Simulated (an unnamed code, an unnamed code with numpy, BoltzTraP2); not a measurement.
# Ba2SeS (invented, alpha-NaFeO2 type): polar coupling, polarons and model mobilities

Wanted: Fröhlich constants, polaron energies and a first estimate of mobilities in Ba2SeS (invented, alpha-NaFeO2 type). The cell was relaxed beforehand at this level; its volume lies 1.0 % over that of the starting entry.

Program: the unnamed code. Level of theory: DFT PBE, scalar-relativistic, plane waves, PAW. Results are calculated unless marked as measured.

### Step 1. Starting point

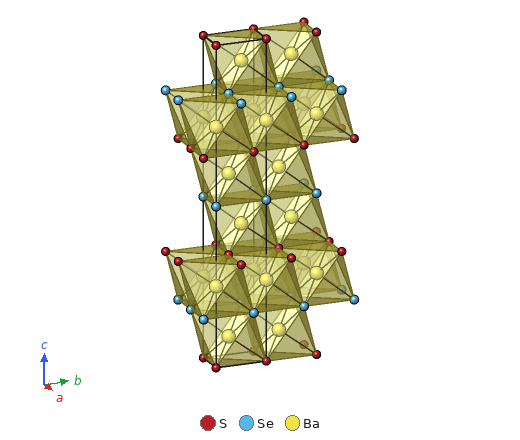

Start, viewed slightly off an axis; sulfur red, selenium blue, barium yellow. 1×2×1 cells are drawn. This picture shows the conventional cell, with its axes. Bonds to atoms that aren't drawn are left out. Some periodic images of atoms are drawn too.

Structure file:

```cif
data_structure
_symmetry_space_group_name_H-M 'R-3m:H'
_symmetry_Int_Tables_number 166
_cell_length_a 4.6251
_cell_length_b 4.6251
_cell_length_c 22.6638
_cell_angle_alpha 90.000
_cell_angle_beta 90.000
_cell_angle_gamma 120.000
_cell_volume 419.86
loop_
_atom_site_label
_atom_site_type_symbol
_atom_site_symmetry_multiplicity
_atom_site_Wyckoff_symbol
_atom_site_fract_x
_atom_site_fract_y
_atom_site_fract_z
_atom_site_occupancy
S1 S 3 a 0.00000 0.00000 0.00000 1
Se1 Se 3 b 0.66667 0.33333 0.83333 1
Ba1 Ba 6 c 0.33333 0.66667 0.91943 1
```

### Step 2. Tighter thresholds

The runs that follow take small differences, which need a base closer to rest than an ordinary relaxation gives.

Input file input.yaml:

```yaml
crystal:
  lattice:
    - [2.3125344779, 1.3351422361, 7.5546041645]
    - [-2.3125344779, 1.3351422361, 7.5546041645]
    - [0.0, -2.6702849739, 7.5546040758]
  atoms:
    - { symbol: S, position: [1.0, 0.0, 0.0] }
    - { symbol: Se, position: [0.5, 0.5, 0.5] }
    - { symbol: Ba, position: [0.2527681203, 0.2527681203, 0.2527681203] }
    - { symbol: Ba, position: [0.7472318797, 0.7472318797, 0.7472318797] }
kpoints:
  mp_grid: { grid: [9, 9, 9] }
hamiltonian:
  xc: pbe
scf:
  occupations: { method: fixed }
output:
  forces: true
  stress: true
  eigenvalues: true
relax:
  adjacent_minimum: "off"
  f_tol: 0.001
  max_steps: 60
  cell: { stress_tol: 0.01 }
```

On the command line:

```
dft run input.yaml --threads 2 --pin off --max-ram 5120MiB --backend cpu --events-out ev --progress --plain --runs-dir out
```

Numbers of over 12 decimals in the logs are rounded to 6 here.

Output:

```text
[...]
cell:  # Å, volume = 139.9816 Å³
    - [2.311998, 1.334833, 7.559714]
    - [-2.311998, 1.334833, 7.559714]
    - [0, -2.669666, 7.559714]
  atoms:
    - { symbol: S, position: [1.0, 5.551115123125783e-17, 0.0] }
    - { symbol: Se, position: [0.5, 0.5, 0.5] }
    - { symbol: Ba, position: [0.252754, 0.252754, 0.252754] }
    - { symbol: Ba, position: [0.747246, 0.747246, 0.747246] }
[key lines of the parts left out:]
SCF converged after 5 iterations
Free energy (F): -18278.631725 eV
Fermi energy:    5.958089 eV
P = ⅓ Tr σ = -0.0006 GPa (-0.006 kbar)
```

Wall time 17 s (2 threads of AMD EPYC 9R45, shared host); peak memory 0.66 GiB.

Little changed from the start: no atom moved by 0.005 Å and no cell edge by 0.1 %.

This step gave:

```yaml
free_energy: -18278.6317 eV
pressure: -5.86e-4 GPa
energy_per_atom: -4569.6579 eV
volume_per_atom: 35.00 Å³
vbm_k: 0, 0, 0
cbm_k: 0.1111, -0.4444, -0.4444
gap_on_the_ground_state_mesh: 2.113 eV
direct_gap_on_the_ground_state_mesh: 2.293 eV
```

### Step 3. Curvature at the band edges

The curvature is taken from levels at small steps around each extremum, in 13 directions and at two step lengths.

Input file input.yaml:

```yaml
crystal:
  lattice:
    - [2.3119980054, 1.3348325034, 7.5597139879]
    - [-2.3119980054, 1.3348325034, 7.5597139879]
    - [0.0, -2.669665509, 7.5597138992]
  atoms:
    - { symbol: S, position: [1.0, 0.0, 0.0] }
    - { symbol: Se, position: [0.5, 0.5, 0.5] }
    - { symbol: Ba, position: [0.252753963, 0.252753963, 0.252753963] }
    - { symbol: Ba, position: [0.747246037, 0.747246037, 0.747246037] }
kpoints:
  mp_grid: { grid: [9, 9, 9] }
hamiltonian:
  xc: pbe
scf:
  occupations: { method: gaussian, width: 0.01 }
  n_extra_bands: 10
output:
  eigenvalues: true
  eigenstates:
    kpoints:
      - [0.0, -0.5, -0.5]
      - [0.002943727, -0.502943727, -0.5]
      - [0.001699562, -0.498300438, -0.503399124]
      - [0.009625327, -0.490374673, -0.490374673]
      - [0.003283301, -0.500879758, -0.502403543]
      - [0.000879758, -0.503283301, -0.497596457]
      - [0.008887663, -0.495275396, -0.493193866]
      - [-0.004724604, -0.508887663, -0.506806134]
      [... 151 more points cut here ...]
checkpoint:
  read: start.run
  write: ck
  compress: false
  write_wavefunctions: false
  write_every: 100000
```

Output:

```text
Warning: checkpoint.read: basis.xc_grid differs: saved 2, current 1 (points along each axis for each point of the dense box; where the key is left out runs that use forces, runs that use the stress, dielectric runs by a finite field, finite-displacement phonons, runs of phonons.displacement_patterns under a GGA or a meta-GGA, phonons by method: dfpt, dielectric runs by the response, runs on support functions, runs on [...]
[...]
--- Band table (eV; the first three rows and the last of 85) ---
  k-point 0: bands = [... 17 lower, 4.8896, 5.9099, 5.9581, 5.9581, 9.2041, 9.6938, 9.6938, 9.6972, ... 6 higher]
  k-point 1: bands = [... 17 lower, 4.9661, 5.5672, 5.8248, 5.8861, 9.5312, 9.5779, 9.9316, 9.9334, ... 6 higher]
  k-point 2: bands = [... 17 lower, 5.0080, 5.2614, 5.6087, 5.7265, 9.2876, 10.1376, 10.3648, 10.5671, ... 6 higher]
  k-point 84: bands = [... 17 lower, 5.0969, 5.3668, 5.6086, 5.6163, 9.3635, 9.7932, 10.3593, 10.5766, ... 6 higher]
[key lines of the parts left out:]
SCF converged after 2 iterations
Free energy (F): -18278.631771 eV
Fermi energy:    7.014631 eV
```

Elapsed: 7.6 s, on 2 threads; peak memory 0.66 GiB.

This step gave:

```
free energy                     : -18278.6318 eV
gap                             : 2.080 eV
least direct gap at the extrema : 2.257 eV
```

Principal masses from central differences at 0.008 and 0.03 1/Å; none where several bands meet, where no mass tensor could be fitted or where the gap at the point is too small for a parabola. Band extrema:

```
      band  point  k1    k2    k3  valleys in the zone  degeneracy  E - E_VBM (eV)  direct gap there (eV)  m1 (m_e)  m2 (m_e)  m3 (m_e)  DOS mass of one valley (m_e)  conductivity mass (m_e)  non-parabolicity (1/eV)
conduction      F   0  -0.5  -0.5                    3           1            2.08                  2.257     0.325     0.329      1.31                          0.52                    0.436                        -
   valence      Γ   0     0     0                    1           2               0                  3.246         -         -         -                             -                        -                        -
   valence      F   0  -0.5  -0.5                    3           1         -0.1771                  2.257     0.365     0.836      14.3                          1.63                    0.748                        -
```

The refined gap is 2.080 eV, 33 meV under the value on the ground-state mesh, which misses an extremum. Spin–orbit coupling is left out, and with these heavy atoms it can move the edges and change the masses.

### Step 4. Deformation potentials

Levels of different cells share no zero. Differences between bands need none; single edges are taken against a deep semicore band.

This step: DFT PBE, scalar-relativistic, plane waves, PAW (unnamed code with numpy post-processing).

This step gave:

* modulus for uniform scaling (Voigt): 38.7 GPa
* conduction volume potential: 1.615 eV, from the deepest semicore band
* valence volume potential: 0.138 eV, from the deepest semicore band
* longitudinal constants: 67.1, 67.1, 61.5 GPa, along x, y and z of the run's Cartesian frame, ions relaxed
* bulk modulus: 38.7 GPa
* volume deformation potential of the gap: 1.477 eV, dE_gap/dlnV
* pressure coefficient of the gap: -38.2 meV/GPa

Central differences at +-0.005; hydro per unit volume strain; mean over a degenerate set; potential at the nuclei: smooth potential under a Gaussian of 0.2 Å, mean over atoms; neither reference gives absolute potentials; axial rows are left out, since a level close to the edge can cross it under strain. Deformation, by row:

```
strain        band  point  kx (Å⁻¹)  ky (Å⁻¹)  kz (Å⁻¹)  dE/d(strain), from the electrostatic potential at the nuclei (eV)  the same from the deepest semicore band (eV)  lowest branch less the mean (eV)  highest branch less the mean (eV)
 hydro  conduction      F     0.679     0.392    -0.277                                                                  -                                         1.615                                 -                                  -
 hydro     valence      Γ         0         0         0                                                                  -                                         0.138                                 0                                  0
```

One per cent more volume, by uniform scaling, moves the gap of 2.08 eV by +15 meV.

### Step 5. Zone-centre phonons and dielectric response

Polar scattering is set by the two dielectric constants and the longitudinal optical modes, which linear response at the zone centre gives.

This step: DFT PBE, scalar-relativistic, plane waves, PAW (unnamed code).

input.yaml, the sections that differ from step 3:

```yaml
scf:
  occupations: { method: fixed }
output:
  eigenvalues: true
phonons:
  method: dfpt
  dielectric: true
  rigid_motions: translations
# crystal, kpoints, hamiltonian: as in step 3
# checkpoint: removed
```

Output:

```text
[...]
Crystal: 4 atoms, lattice volume = 139.982 Å³
Basis set: ecut = 420 eV, 2743 PW (Γ), exchange–correlation on 108×108×108 points (8 copies of the dense FFT grid, shifted against one another)
Bands: 26, of which v1, the nominal top of the filled ones, is band 21 counted from 1 (20 counted from 0)
Symmetry: 12 space group operations
k-points: 205 of 729 (irreducible under 2 space group operations, time reversal used)
[...]
optical modes at Γ + LO–TO along q̂ = [1.0000, 0.0000, 0.0000]:
      ω (cm⁻¹)  modes    IR ((D/Å)²/amu)
[...]
optical modes at Γ + LO–TO along q̂ = [0.0000, 1.0000, 0.0000]:
      ω (cm⁻¹)  modes    IR ((D/Å)²/amu)
[...]
optical modes at Γ + LO–TO along q̂ = [0.0000, 0.0000, 1.0000]:
      ω (cm⁻¹)  modes    IR ((D/Å)²/amu)
[...]
125.66      1             0.0000
        141.83      2            10.5306
        151.77      1             1.3700
        224.80      1             7.9579
[key lines of the parts left out:]
SCF converged after 9 iterations
Free energy (F): -18278.631725 eV
Fermi energy:    5.958089 eV
```

It took 4.9 min on 2 threads; peak memory 3.7 GiB.

This step gave:

```
free energy : -18278.6317 eV
CBM k       : 0.4444, 0.4444, -0.1111
point group : -3m
```

ε∞:

```
5.00 0.00 0.00
0.00 5.00 0.00
0.00 0.00 4.99
```

ε₀ (ions relaxed, fixed cell):

```
14.89  0.00  0.00
 0.00 14.89  0.00
 0.00  0.00 14.78
```

Born charge (rows field, columns displacement) (e), principal values of the symmetric part by kind of site:

```
atom  atoms with these values    low  middle   high   mean
  S1                        1  -2.69   -2.66  -2.66  -2.67
 Se2                        1  -2.53   -2.53  -2.51  -2.52
 Ba3                        2   2.60    2.60   2.60   2.60
```

In full for Se2:

```
-2.53  0.00  0.00
 0.00 -2.53  0.00
 0.00  0.00 -2.51
```

Transverse modes. Lines of the infrared spectrum (strongest = 100):

```
position (cm⁻¹)  label  IR intensity ((D/A)^2/amu), degenerate modes summed, relative
             68     Eg                                                            0.0
            101     Eu                                                             75
            109    A2u                                                             63
            126    A1g                                                            0.0
            142     Eu                                                            100
            182    A2u                                                             26
```

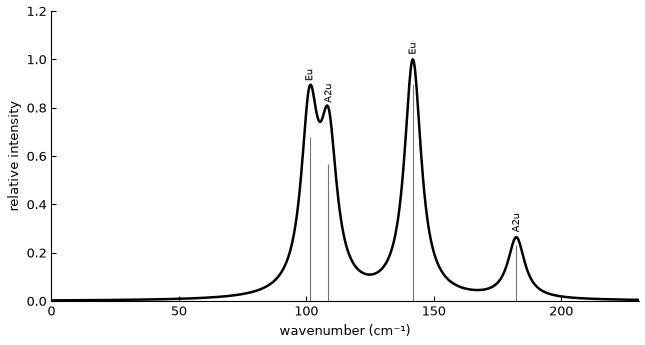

The infrared spectrum, broadened with Lorentzians of width 8 cm⁻¹; bars mark the lines.

No LO-TO term; unit eigenvectors of the mass-weighted matrix. Modes at Γ, with each element's share of the kinetic energy:

```
mode  frequency (cm⁻¹)  symmetry  S %  Se %  Ba %
   1               0.0         -    8    20    71
   2               0.0         -    8    20    71
   3               0.0         -    8    20    71
   4              68.2        Eg    0     0   100
   5              68.2        Eg    0     0   100
   6             101.3        Eu    0    77    23
   7             101.3        Eu    0    77    23
   8             108.7       A2u   10    62    28
   9             125.7       A1g    0     0   100
  10             141.8        Eu   92     3     6
  11             141.8        Eu   92     3     6
  12             182.4       A2u   82    17     1
```

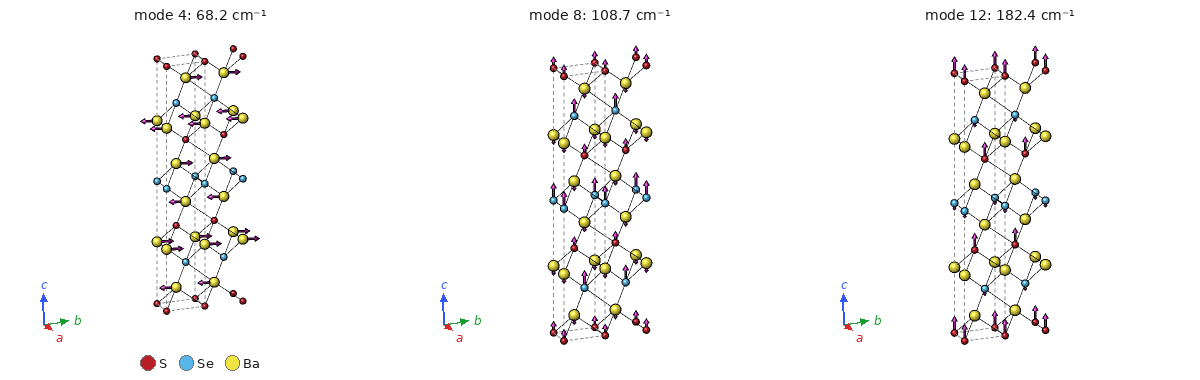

Displacement patterns of modes 4, 8 and 12 at Γ; arrows are exaggerated. Bonds to atoms that aren't drawn are left out. 1×2×1 conventional cells are drawn. Some periodic images of atoms are drawn too.

The ions raise the dielectric constant from 5.00 to 14.9, as means over the axes. At Γ itself the modes leave out the LO-TO term; with it the longitudinal polar modes lie above their transverse partners.

### Step 6. Polaron and mobility models

The masses and dielectric data now enter closed formulas: Feynman's polaron for polar coupling.

This step: DFT PBE, scalar-relativistic, plane waves, PAW (unnamed code with numpy post-processing).

This step gave:

| Quantity | Value |
| --- | --- |
| electron hydrogenic level | 26.9 meV, effective-mass donor or acceptor, conductivity mass and static constant |
| electron bohr radius | 18 Å |

Isotropic Froehlich model, one effective LO mode; binding, v, w, mass and radius near 0 K, while the mobility takes v and w at 300 K. Polarons, by row:

```
 carrier  Froehlich alpha  alpha hw (meV)  Feynman binding energy (meV)     v     w  model mass v²/w² (band masses)  radius (Å)  Hellwarth mobility at 300 K (cm²/Vs)
electron             2.21            56.4                          58.5  3.23  2.64                             1.5        28.2                                    26
    hole             3.37            86.1                            91  3.46  2.43                            2.02        14.5                                   5.8
```

Polar modes alone. Table of electron mobility, Hellwarth polaron by temperature:

```
temperature (K)  electron mobility, Hellwarth polaron (cm²/Vs)
            100                                            109
            150                                           52.3
            200                                           36.8
            300                                             26
            400                                           21.7
            500                                           19.2
            700                                           16.3
```

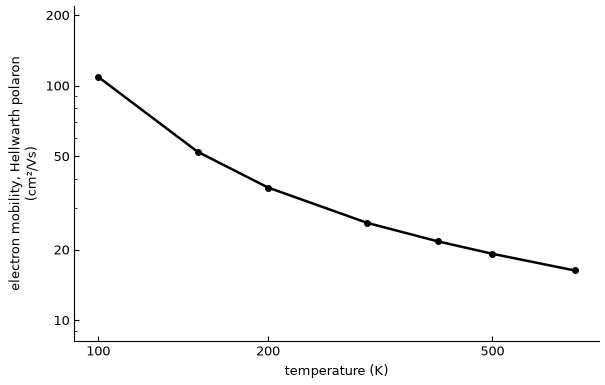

Electron mobility, Hellwarth polaron, plotted against temperature.

Polar modes alone. Table of hole mobility, Hellwarth polaron by temperature:

```
temperature (K)  hole mobility, Hellwarth polaron (cm²/Vs)
            100                                       22.8
            150                                         11
            200                                       7.89
            300                                        5.8
            400                                       4.99
            500                                       4.53
            700                                       3.97
```

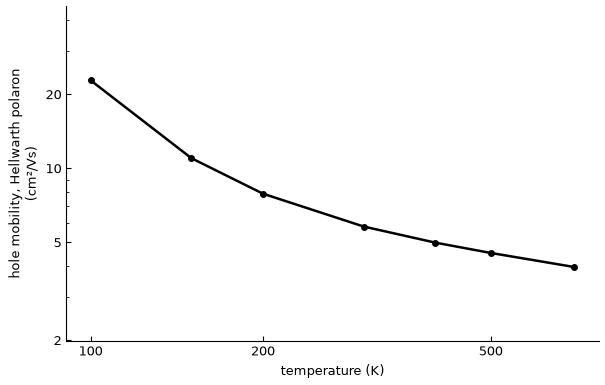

Hole mobility, Hellwarth polaron, plotted against temperature.

Formulas: α = (e²/4πε₀ħ)(1/ε∞ − 1/ε₀)√(m/2ħω) with the density-of-states mass of one valley; Feynman's variational v and w at temperature (Ōsaka), with Hellwarth's mobility on the conductivity mass; acoustic rate ∝ D² kT g(E)/C; Brooks–Herring impurities; elastic rates added at each energy, and the polar term solved with its in-scattering on Rode's ladder of energies E ± ħω; hydrogenic level 13.6 eV · m/ε₀² on the conductivity mass.

The models took:

| Quantity | Value |
| --- | --- |
| masses from | DFT PBE, scalar-relativistic, plane waves, PAW  |
| coupling from | DFT PBE, scalar-relativistic, plane waves, PAW  |
| ε∞ | 4.999  |
| ε static | 14.85  |
| LO energy | 25.58 meV, effective (Hellwarth-Biaggio B) |
| longitudinal modulus | 65.3 GPa |
| potential reference | deepest semicore band  |
| electron DOS mass | 0.52 m_e, one valley and band |
| electron conductivity mass | 0.436 m_e |
| electron valleys or bands | 3  |
| hole DOS mass | 1.21 m_e, one valley and band |
| hole conductivity mass | 0.996 m_e |
| hole valleys or bands | 2  |

### Step 7. Summary of results

| Property | Result |
| --- | --- |
| electron polaron | α = 2.21, binding 58.5 meV, Hellwarth mobility (polar modes) 26 cm²/Vs at 300 K |
| hole polaron | α = 3.37, binding 91 meV, Hellwarth mobility (polar modes) 5.8 cm²/Vs at 300 K |
| electron hydrogenic level | 26.9 meV, effective-mass donor or acceptor, conductivity mass and static constant |
| electron bohr radius | 18 Å |

In words: Both carriers couple with intermediate strength, and form large polarons of raised mass. No relaxation-time mobility is given for the electron: the model takes no shear part into its acoustic potential for this edge. No relaxation-time mobility is given for the hole: its polar coupling is too strong for a scattering picture. The continuum model cannot tell whether a carrier traps itself on a few atoms, as holes do in many halides and oxides. The masses differ strongly by direction, which one averaged mobility hides. These are closed-form models on parabolic, isotropic bands, good for trends. They leave out intervalley, optical deformation and piezoelectric scattering, so where polar coupling is weak the mobilities can be several times too high, for holes up to ten times. Semilocal functionals usually give gaps that are too small, and light masses that are too light along with them. Spin–orbit coupling is left out, which can shift and split bands of the heavier elements. The structure was built on a prototype and is not known to exist; its stability against other structures was not tested.

[Launcher and loader lines and one remark on files are left out of these logs.]

[Logs are printed without paths, hosts, clocks, repeated set-up lines and the standing remarks that a program may print on its own settings, such as how far it seeks lower states.]

[Hosts, paths, dates, database ids (printed as entryN), source tags and the programs' standing remarks are cut or masked in the printed files.]
